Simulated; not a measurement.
## 1T-ZnBr2 bilayer (AA) in a perpendicular field

Aim: how the 1T-ZnBr2 bilayer (AA) screens a field along its normal, and what the field does to its bands. A positive field points along +c.

Main program and level: unnamed code; plane-wave DFT, PBE-D3(BJ), built-in PAW, in the first sound run; inputs show where later runs differ.

## Step 1: The starting structure

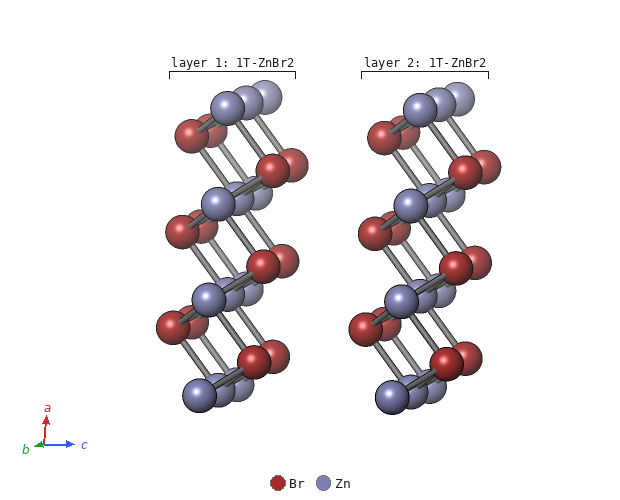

The starting structure, seen from the side, with the c axis across the page (bromine red, zinc blue). 3×2×1 cells are drawn. Some periodic images of atoms are drawn too.

The cell holds 6 atoms: 4 Br and 2 Zn. Cell: a = 3.315 Å, b = 3.315 Å, c = 48.753 Å, α = 90.0°, β = 90.0°, γ = 120.0°. Regions: layer 1: 1T-ZnBr2, 3 atoms (2 Br and 1 Zn); layer 2: 1T-ZnBr2, 3 atoms (2 Br and 1 Zn). Vacuum lies along c.

## Step 2: Relaxation

The starting cell is a guess, so the in-plane lattice and the atoms are relaxed first, with the slab cut off from its images along the normal.

Contents of input.yaml:

```yaml
crystal:
  lattice:
    - [3.314594, 0.0, 0.0]
    - [-1.657297, 2.8705226072, 0.0]
    - [0.0, 0.0, 48.753265544]
  atoms:
    - { symbol: Br, position: [0.6666666667, 0.3333333333, 0.4092033585] }
    - { symbol: Zn, position: [0.0, 0.0, 0.438192522] }
    - { symbol: Br, position: [0.3333333333, 0.6666666667, 0.4671816855] }
    - { symbol: Br, position: [0.6666666667, 0.3333333333, 0.5328183145] }
    - { symbol: Zn, position: [0.0, 0.0, 0.561807478] }
    - { symbol: Br, position: [0.3333333333, 0.6666666667, 0.5907966415] }
  periodic: [true, true, false]
kpoints:
  mp_grid: { grid: [12, 12, 1] }
hamiltonian:
  xc: pbe
  dispersion: d3bj
scf:
  occupations: { method: fermi_dirac, width: 0.05 }
  convergence: { dr2_threshold: 1.0e-09 }
relax:
  f_tol: 0.004
  max_steps: 90
  cell: {}
output:
  write_potential: true
  write_density: true
  volumetric_format: npy
```

Started as:

```sh
$ dft run input.yaml --threads 4 --pin off --max-ram 12288MiB --backend cpu --events-out ev --progress --plain --runs-dir out
```

Numbers of over 12 decimals in the logs are rounded to 6 here.

The log of the run:

```text
Warning: relax.cell: scf.convergence.dr2_threshold = 1e-9 eV is looser than the 1.68802191733e-10 eV advised for a relaxation that steers and ends on the stress (1e-10 eV for each atom of the cell: 6, times the square of relax.cell.stress_2d_tol = 0.05 N/m over 18.9 Å (the atoms' height at the walk's start and 5 Å past either face), 2.652e-2 GPa, over a crystal's default 0.05). What an SCF threshold leaves in a stress goes as its square root, and in the free energy as the threshold itself, and one threshold admits the most on a small cell: [figures from the program's tests cut] Set scf.convergence.dr2_threshold to 1.68802191733e-10 eV or tighter. [rest of the remark cut]
Engine: dft, x86_64-unknown-linux-gnu
Pseudopotentials: kind: paw
Pseudopotential: Br, paw, valence charge 7, recommended cutoff 420 eV (normal), Br.paw
Pseudopotential: Zn, paw, valence charge 12, recommended cutoff 420 eV (normal), Zn.paw
Functional definition: PBE
  parameter kappa = 0.804
  parameter beta = 0.066725
  exchange = pbe_x(kappa = kappa, mu = beta*pi^2/3)
  correlation = pbe_c(beta = beta)
Crystal: 6 atoms, lattice volume = 463.869 Å³
Basis set: ecut = 420 eV, 9211 PW (Γ), exchange–correlation on 48×48×720 points (8 copies of the dense FFT grid, shifted against one another)
Bands: 32, of which v1, the nominal top of the filled ones, is band 26 counted from 1 (25 counted from 0)
Symmetry: 12 space group operations
Space group: P-3m1 (ITA 164), of the structure as read, at distance tolerance 7.7e-5 Å
k-points: 19 of 144
Non-local potential: Br, projectors of the file, l = 0: 2, l = 1: 2, l = 2: 2
Non-local potential: Zn, projectors of the file, l = 0: 2, l = 1: 2, l = 2: 3, l = 3: 1
PAW form: soft (Blöchl's): semilocal exchange-correlation on the pseudo side does not see the compensation charge
PAW one-centre angular grid: Br, 110 points (default); XC on 64 Gauss nodes
PAW one-centre angular grid: Zn, 590 points (default); XC on 64 Gauss nodes
Initial density: superposition of atomic densities (neutral atoms: chi_scale 0, normalization atom), corrected by the library's trained network
Initial wavefunctions: pseudopotential atomic-orbital guess
Functional: x = pbe(κ = 0.804, μ = 0.219515), c = pbe(β = 0.066725)
SCF iter   1: F=—  HF=-17774.381938 eV  |F-HF|=—  |Δ(HF+E_count)|=         —  Δρ=1.20e-3  dr2=1.05e-2  ethr=1.77e-3  ⟨swp⟩=19.3  Hψ=5762  notcnv=0
preconditioner: auto → Resta (q_TF=auto, 1.894 Å⁻¹)  ε∞=2.0  [insulator: Δε(μ)=3.311 eV  Ē_g=12.207 eV  σ=0.050 eV  W_gap=1.00  n_scr=28 (ndim 8)  ℏωp=12.4 eV  f_vac=0.739  D(μ)=0.00/eV (n_scr^D=0)  ε∞_Penn≈2.0  vacuum switching on, ρ_ref=1.1e-2 e/Å³]
SCF iter   2: F=—  HF=-17774.383895 eV  |F-HF|=—  |Δ(HF+E_count)|=   1.96e-3  Δρ=4.13e-4  dr2=1.30e-3  ethr=2.01e-5  ⟨swp⟩=3.7  Hψ=1992  notcnv=0  defer=35
SCF iter   3: F=—  HF=-17774.383907 eV  |F-HF|=—  |Δ(HF+E_count)|=   1.16e-5  Δρ=3.05e-4  dr2=3.47e-4  ethr=2.50e-6  ⟨swp⟩=2.9  Hψ=1311  notcnv=0  defer=35
SCF iter   4: F=—  HF=-17774.384104 eV  |F-HF|=—  |Δ(HF+E_count)|=   1.97e-4  Δρ=1.18e-4  dr2=5.93e-5  ethr=6.67e-7  ⟨swp⟩=2.4  Hψ=1248  notcnv=0  defer=35
SCF iter   5: F=—  HF=-17774.384139 eV  |F-HF|=—  |Δ(HF+E_count)|=   3.48e-5  Δρ=5.21e-5  dr2=7.37e-6  ethr=1.14e-7  ⟨swp⟩=3.2  Hψ=1465  notcnv=0  defer=35
SCF iter   6: F=—  HF=-17774.384146 eV  |F-HF|=—  |Δ(HF+E_count)|=   6.96e-6  Δρ=9.01e-6  dr2=3.06e-7  ethr=1.42e-8  ⟨swp⟩=2.6  Hψ=1264  notcnv=0  defer=35
SCF iter   7: F=—  HF=-17774.384067 eV  |F-HF|=—  |Δ(HF+E_count)|=   7.89e-5  Δρ=5.50e-6  dr2=1.47e-7  ethr=5.89e-10  ⟨swp⟩=3.0  Hψ=1459  notcnv=0  defer=34
SCF iter   8: F=—  HF=-17774.384067 eV  |F-HF|=—  |Δ(HF+E_count)|=   3.35e-8  Δρ=1.02e-6  dr2=1.09e-8  ethr=2.83e-10  ⟨swp⟩=2.9  Hψ=1280  notcnv=0  defer=34
SCF iter   9: F=—  HF=-17774.384067 eV  |F-HF|=—  |Δ(HF+E_count)|=   6.75e-9  Δρ=7.62e-7  dr2=1.55e-9  ethr=2.09e-11  ⟨swp⟩=2.8  Hψ=1256  notcnv=0  defer=34
SCF iter  10: F=-17774.384067 eV  HF=-17774.384067 eV  |F-HF|=1.20e-10  |Δ(HF+E_count)|=   1.14e-9  Δρ=1.02e-7  dr2=3.56e-11  ethr=1.92e-12  ⟨swp⟩=11.7  Hψ=5598  notcnv=0
SCF 1 converged in 10 iterations: F = -17774.384067 eV  dr2 = 3.56e-11
  greatest PAW one-centre occupation: 0.990 electrons in one spin orbital (limit 2), on the Zn atom at site 4 (counted from 0), in its partial waves of l = 2
relax step   1: F+E_penalty+E_count = -17774.38406679 eV  Δ(F+E_penalty+E_count) = +0.000e0 eV  max|allowed force component| = 2.751e0 eV/Å  Δτ_max = 0.0000 Å  P = +36.546 N/m  Ω = 463.869 Å³  fix = [c, alpha, beta]  reactions: c +0.000 N/m  (10 SCF iters, accepted)
Crystal: 6 atoms, lattice volume = 510.139 Å³
Basis set: ecut = 420 eV, 9925 PW (Γ), exchange–correlation on 48×48×720 points (8 copies of the dense FFT grid, shifted against one another)
Initial density: handed on by an earlier stage of this run
Initial wavefunctions: those handed on with the density
iter 1 solved again at ethr=1.36e-4 eV; its pass at ethr=3.10e-3 eV (dr2=7.07e-2 eV) is discarded
SCF iter   1: F=—  HF=-17776.459972 eV  |F-HF|=—  |Δ(HF+E_count)|=         —  Δρ=2.73e-3  dr2=7.01e-2  ethr=1.36e-4  ⟨swp⟩=3.0  Hψ=5259  notcnv=0
preconditioner: auto → Resta (q_TF=auto, 1.865 Å⁻¹)  ε∞=2.1  [insulator: Δε(μ)=3.193 eV  Ē_g=11.536 eV  σ=0.050 eV  W_gap=1.00  n_scr=28 (ndim 8)  ℏωp=11.9 eV  f_vac=0.735  D(μ)=0.00/eV (n_scr^D=0)  ε∞_Penn≈2.1  vacuum switching on, ρ_ref=9.7e-3 e/Å³]
SCF iter   2: F=—  HF=-17776.445319 eV  |F-HF|=—  |Δ(HF+E_count)|=   1.47e-2  Δρ=1.34e-3  dr2=7.09e-3  ethr=1.35e-4  ⟨swp⟩=2.9  Hψ=961  notcnv=0
SCF iter   3: F=—  HF=-17776.446258 eV  |F-HF|=—  |Δ(HF+E_count)|=   9.39e-4  Δρ=4.84e-4  dr2=1.40e-3  ethr=1.36e-5  ⟨swp⟩=2.1  Hψ=1111  notcnv=0  defer=1
SCF iter   4: F=—  HF=-17776.446422 eV  |F-HF|=—  |Δ(HF+E_count)|=   1.64e-4  Δρ=2.83e-4  dr2=3.82e-4  ethr=2.69e-6  ⟨swp⟩=3.2  Hψ=1423  notcnv=0  defer=1
SCF iter   5: F=—  HF=-17776.446416 eV  |F-HF|=—  |Δ(HF+E_count)|=   6.15e-6  Δρ=6.33e-5  dr2=1.98e-5  ethr=7.35e-7  ⟨swp⟩=2.2  Hψ=1052  notcnv=0  defer=1
SCF iter   6: F=—  HF=-17776.446449 eV  |F-HF|=—  |Δ(HF+E_count)|=   3.31e-5  Δρ=2.04e-5  dr2=1.72e-6  ethr=3.80e-8  ⟨swp⟩=3.2  Hψ=1554  notcnv=0  defer=1
SCF iter   7: F=—  HF=-17776.446372 eV  |F-HF|=—  |Δ(HF+E_count)|=   7.67e-5  Δρ=5.45e-6  dr2=4.35e-7  ethr=3.31e-9  ⟨swp⟩=2.4  Hψ=1134  notcnv=0  defer=1
SCF iter   8: F=—  HF=-17776.446372 eV  |F-HF|=—  |Δ(HF+E_count)|=   8.13e-8  Δρ=2.15e-6  dr2=1.62e-8  ethr=8.37e-10  ⟨swp⟩=2.9  Hψ=1281  notcnv=0  defer=1
[...]
relax step   8: F+E_penalty+E_count = -17777.05467843 eV  Δ(F+E_penalty+E_count) = -3.019e-6 eV  max|allowed force component| = 4.959e-4 eV/Å  Δτ_max = 0.0012 Å  P = -0.003 N/m  Ω = 588.187 Å³  energy of the carried Pulay correction = -1.460e-2 eV  fix = [c, alpha, beta]  reactions: c -0.000 N/m  (5 SCF iters, accepted)
relax step   9: F+E_penalty+E_count = -17777.07710602 eV  Δ(F+E_penalty+E_count) = -2.243e-2 eV  max|allowed force component| = 4.199e-3 eV/Å  Δτ_max = 0.0000 Å  P = +0.343 N/m  Ω = 588.187 Å³  fix = [c, alpha, beta]  reactions: c +0.000 N/m  stress off target by 3.43e-1 N/m on what of the cell is left free  SCF on the basis re-selected at this cell (its energy is not comparable with the rows above)  (7 SCF iters)
relax step  10: F+E_penalty+E_count = -17777.07773213 eV  Δ(F+E_penalty+E_count) = -6.261e-4 eV  max|allowed force component| = 9.500e-4 eV/Å  Δτ_max = 0.0066 Å  P = +0.064 N/m  Ω = 591.258 Å³  energy of the carried Pulay correction = -2.132e-4 eV  fix = [c, alpha, beta]  reactions: c +0.000 N/m  (6 SCF iters, accepted)
relax step  11: F+E_penalty+E_count = -17777.07771938 eV  Δ(F+E_penalty+E_count) = +1.275e-5 eV  max|allowed force component| = 4.556e-4 eV/Å  Δτ_max = 0.0038 Å  P = -0.001 N/m  Ω = 592.008 Å³  energy of the carried Pulay correction = -2.653e-4 eV  fix = [c, alpha, beta]  reactions: c -0.000 N/m  (6 SCF iters, accepted)
Basis set: ecut = 420 eV, 11635 PW (Γ), exchange–correlation on 54×54×720 points (8 copies of the dense FFT grid, shifted against one another)
iter 1 solved again at ethr=5.26e-6 eV; its pass at ethr=3.10e-3 eV (dr2=2.74e-3 eV) is discarded
SCF iter   1: F=—  HF=-17777.075867 eV  |F-HF|=—  |Δ(HF+E_count)|=         —  Δρ=6.07e-5  dr2=4.79e-7  ethr=5.26e-6  ⟨swp⟩=4.1  Hψ=7266  notcnv=0
eigensolver tolerance schedule: the retry pair's looser diagonalisation over-reported the residual by 5712.19 of it (diagonalisation noise at an unbounded share of the residual, at the tolerance the schedule requests for it); recorded, not acted on — ethr = c·dr2/N_el stays at c = 1.0e-1
preconditioner: auto → Resta (q_TF=auto, 1.819 Å⁻¹)  ε∞=2.0  [insulator: Δε(μ)=3.399 eV  Ē_g=11.102 eV  σ=0.050 eV  W_gap=1.00  n_scr=28 (ndim 8)  ℏωp=11.0 eV  f_vac=0.733  D(μ)=0.00/eV (n_scr^D=0)  ε∞_Penn≈2.0  vacuum switching on, ρ_ref=8.9e-3 e/Å³]
SCF iter   2: F=—  HF=-17777.077201 eV  |F-HF|=—  |Δ(HF+E_count)|=   1.33e-3  Δρ=3.15e-5  dr2=3.39e-7  ethr=9.21e-10  ⟨swp⟩=5.4  Hψ=2561  notcnv=0
SCF iter   3: F=—  HF=-17777.077727 eV  |F-HF|=—  |Δ(HF+E_count)|=   5.25e-4  Δρ=1.37e-5  dr2=4.24e-8  ethr=6.53e-10  ⟨swp⟩=2.1  Hψ=1034  notcnv=0
SCF iter   4: F=—  HF=-17777.077972 eV  |F-HF|=—  |Δ(HF+E_count)|=   2.45e-4  Δρ=7.28e-7  dr2=1.86e-9  ethr=8.15e-11  ⟨swp⟩=3.1  Hψ=1471  notcnv=0
iter 5 met the thresholds in force, and the SCF goes on: an eigenvalue changes by 1.64 meV, over its tolerance of 1.06 meV (output.eigenvalues, Limitations)
SCF iter   5: F=-17777.077974 eV  HF=-17777.077973 eV  |F-HF|=8.39e-7  |Δ(HF+E_count)|=   9.78e-7  Δρ=2.56e-7  dr2=1.17e-10  ethr=1.92e-12  ⟨swp⟩=19.4  Hψ=6131  notcnv=0
SCF iter   6: F=-17777.077974 eV  HF=-17777.077974 eV  |F-HF|=6.86e-8  |Δ(HF+E_count)|=   7.70e-7  Δρ=4.59e-8  dr2=8.44e-12  ethr=1.00e-12  ⟨swp⟩=9.2  Hψ=4563  notcnv=0
SCF 12 converged in 6 iterations: F = -17777.077974 eV  dr2 = 8.44e-12
relax step  12: F+E_penalty+E_count = -17777.07797380 eV  Δ(F+E_penalty+E_count) = -2.544e-4 eV  max|allowed force component| = 4.542e-4 eV/Å  Δτ_max = 0.0000 Å  P = -0.002 N/m  Ω = 592.008 Å³  fix = [c, alpha, beta]  reactions: c -0.000 N/m  stress off target by 2.30e-3 N/m on what of the cell is left free  SCF on the basis re-selected at this cell (its energy is not comparable with the rows above)  (6 SCF iters)
basis re-selected at this cell: Δ(F+E_penalty+E_count) = -2.544e-4 eV, ΔP = -0.001 N/m vs the last step (what re-selecting the basis moved, of the pressure what is left beyond the Pulay correction that the steps carried, after the strain that the cell walked since its last selection, with what the two solves' SCF thresholds leave and, on support functions, any second-order correction that the steps lacked; it is no measure of the basis error at this ecutwfc). The dense FFT grid was sized anew with the basis: this SCF ran on 27×27×360 points, the steps before it on 25×25×360, so part of this shift can come from that change (see relax.cell in the input reference). [rest of the remark cut]
WARN: The input density's exchange-correlation potential varies sharply where the density is thin. Do not read a vacuum level from v_tot or v_xc, or from such a field of the output density. On a cell that repeats whose density bears no net charge and no dipole along the vacuum's axis use v_es (v_loc + v_h of the components); under efield.dipole_correction with no amplitude use v_es + v_field, which holds any external [...]
SCF converged after 6 iterations
an eigenvalue changed by more than its tolerance at an iteration that met the thresholds in force, so the SCF went on 1 time: the last check found none over its tolerance
Free energy (F): -17777.077974 eV
Harris-Foulkes:  -17777.077974 eV  (|F-HF|=6.86e-8)
Internal energy: -17777.077974 eV  (E = F + TS)
E sigma→0 (E₀):  -17777.077974 eV
Fermi energy:    -5.229611 eV
--- Per-component energies (eV) ---
  E_band       = -620.660050
  E_kinetic    = 794.113562
  E_local      = -173299.054604  (includes V_loc(G=0)·N_el)
  E_nonlocal   = 1518.627812
  E_hartree    = 85867.697628
  E_xc         = -1328.618645
  E_vxc        = -513.596776  (∫ρ·V_xc dr)
  E_paw        = -12651.802011  (= ΣΔE_a)
  E_vpaw       = -856.144780  (= ΣTr[D̂ρ^β])
  E_aug_tail   = -0.000784  (compensation charges beyond the density's cutoff)
  E_ewald      = 81323.388732
  E_disp       = -1.429664  (pairwise vdW)
  E_smearing   = -0.000000  (= −TS)
  E_closure    = 0.000000  (closes the sum)
  Σ components = -17777.077974   (vs F -17777.077974, Δ=0.00e0)
--- Forces (eV/Å), atoms counted from 1 ---
  atom   1  Br     0.00000000     0.00000000     0.00039373
  atom   2  Zn     0.00000000    -0.00000000     0.00045422
  atom   3  Br     0.00000000    -0.00000000     0.00009213
  atom   4  Br    -0.00000000     0.00000000    -0.00009213
  atom   5  Zn    -0.00000000     0.00000000    -0.00045422
  atom   6  Br     0.00000000    -0.00000000    -0.00039373
  max |Σ_I F_I| component: 3.70e-17 eV/Å
--- 2D stress c σ (N/m, compression-positive) ---
       -0.002297       0.000000       0.000000
        0.000000      -0.002297       0.000000
        0.000000       0.000000      -0.000000
  P = ½ c Tr σ = -0.0023 N/m
--- Band table (eV; the first three rows and the last of 19) ---
  k-point 0: bands = [... 22 lower, -7.0372, -7.0372, -6.9950, -6.9950, -3.5723, -2.9929, -1.4332 (-1.4331°), -1.4054 (-1.4054°), ... 2 higher]
  k-point 1: bands = [... 22 lower, -7.2471, -7.2044, -7.0225, -6.9717, -3.2636, -2.7989, -1.0998 (-1.0998°), -1.0729 (-1.0729°), ... 2 higher]
  k-point 2: bands = [... 22 lower, -7.6663, -7.3682, -7.0444, -6.9759, -2.7372, -2.5337, -0.6996 (-0.6996°), -0.5828 (-0.5828°), ... 2 higher]
  k-point 18: bands = [... 22 lower, -7.7883, -7.7883, -7.4563, -7.4563, -2.8789, -2.5493, 0.3778, 0.3778, ... 2 higher]
  ° read free of the cell's end (the report's vacuum.weakly_bound_levels)
--- Relaxed structure (10 steps of the walk, 10 accepted, 2 SCFs on fresh bases) ---
  F+E_penalty+E_count = -17777.07797380 eV   max|allowed force component| = 4.542e-4 eV/Å   (the final SCF, on the basis selected at the relaxed cell)
  cell:  # Å, volume = 592.0082 Å³
    - [3.744524, 0, 0]
    - [-1.872262, 3.242853, 0]
    - [0, 0, 48.753265544]
  atoms:
    - { symbol: Br, position: [0.666667, 0.333333, 0.405419] }
    - { symbol: Zn, position: [-4.089009102338049e-18, 0, 0.436024] }
    - { symbol: Br, position: [0.333333, 0.666667, 0.466529] }
    - { symbol: Br, position: [0.666667, 0.333333, 0.533471] }
    - { symbol: Zn, position: [4.089009102338054e-18, 0, 0.563976] }
    - { symbol: Br, position: [0.333333, 0.666667, 0.594581] }
```

Wall time 45 s (4 threads of AMD EPYC 9R14 (Zen 4), shared host); peak memory 1.2 GiB.

The steps of the relaxation:

```
step  energy less that of the first step (eV)  largest force component (eV/Å)  volume (Å³)
   1                                   0.0000                          2.7508       463.87
   2                                  -2.0623                          0.6366       510.14
   3                                  -2.5632                          0.4211       558.02
   4                                  -2.6560                          0.0761       586.31
   5                                  -2.6696                          0.0203       589.13
   6                                  -2.6705                          0.0040       588.42
   7                                  -2.6706                          0.0045       588.17
   8                                  -2.6706                          0.0005       588.19
  9*                                  -2.6930                          0.0042       588.19
  10                                  -2.6937                          0.0009       591.26
  11                                  -2.6937                          0.0005       592.01
 12*                                  -2.6939                          0.0005       592.01
```

Relaxation steps marked * repeat the geometry before them on a plane-wave basis chosen anew for their cell, so energy and pressure can jump there.

The run keeps the 12 symmetry operations that it works with, so distortions that break them were not tested.

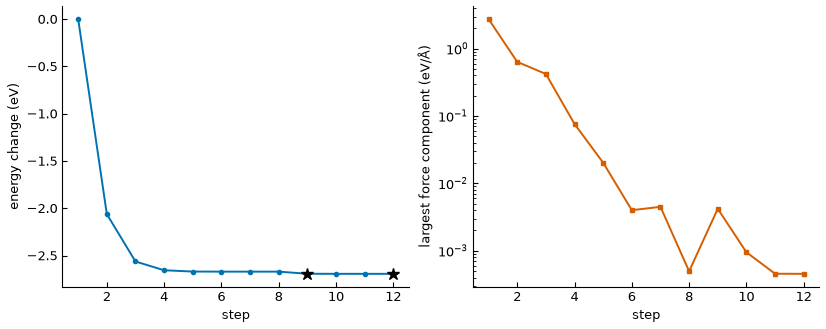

Energy and largest force along the relaxation. Stars mark steps on a basis chosen anew.

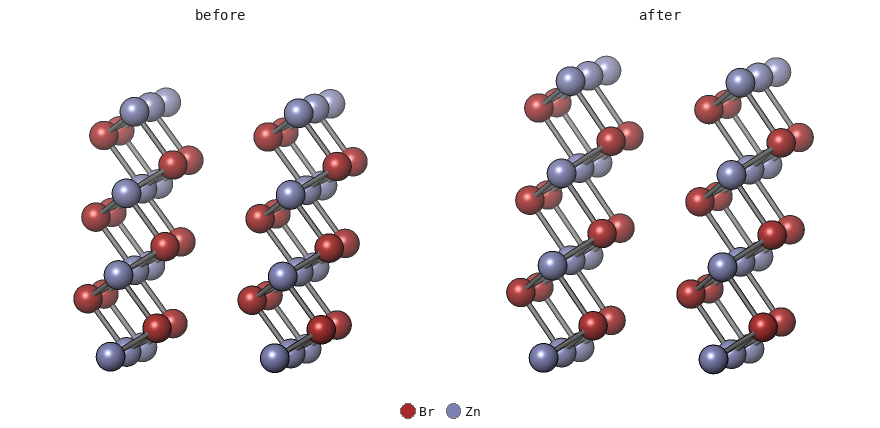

Before and after, at one scale.

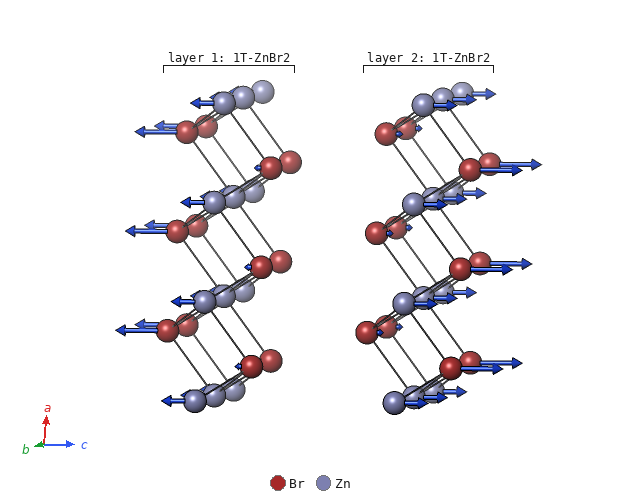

Displacements in the relaxation, exaggerated, measured against the changing cell; the longest in the cell stands for 0.18 Å. 3×2×1 cells are drawn. Some periodic images of atoms are drawn too.

```
cell as run  before  after   change
      a (Å)   3.315  3.745  +13.0 %
      b (Å)   3.315  3.745  +13.0 %
```

The atoms that moved most (Å, along periodic axes as changes of fractional coordinates times the final cell, across vacuum about the mean position):

```
atom     dx     dy      dz  length
 Br6  0.000  0.000   0.185   0.185
 Br1  0.000  0.000  -0.185   0.185
 Zn2  0.000  0.000  -0.106   0.106
 Zn5  0.000  0.000   0.106   0.106
 Br4  0.000  0.000   0.032   0.032
 Br3  0.000  0.000  -0.032   0.032
```

Final coordinates:

```xyz
6
Lattice="3.7445 0.0000 0.0000 -1.8723 3.2429 0.0000 0.0000 0.0000 48.7533" Properties=species:S:1:pos:R:3
Br    1.8723    1.0810   19.7655
Zn    0.0000    0.0000   21.2576
Br    0.0000    2.1619   22.7448
Br    1.8723    1.0810   26.0084
Zn    0.0000    0.0000   27.4957
Br    0.0000    2.1619   28.9878
```

This step gave:

```yaml
gap_on_the_k_mesh: 3.399 eV
```

The lattice constant a goes from 3.315 to 3.745 Å.

(Part 1 of 5 ends here.)

[Logs are printed without paths, hosts, clocks, repeated set-up lines and the standing remarks that a program may print on its own settings, such as how far it seeks lower states.]

[Hosts, paths, dates, database ids (printed as entryN), source tags and the programs' standing remarks are cut or masked in the printed files.]

[Maps of the electrostatic potential energy from the program leave out the sawtooth potential of an applied field or a dipole correction, so their vacuum need not be flat; planar profiles and work functions include it.]
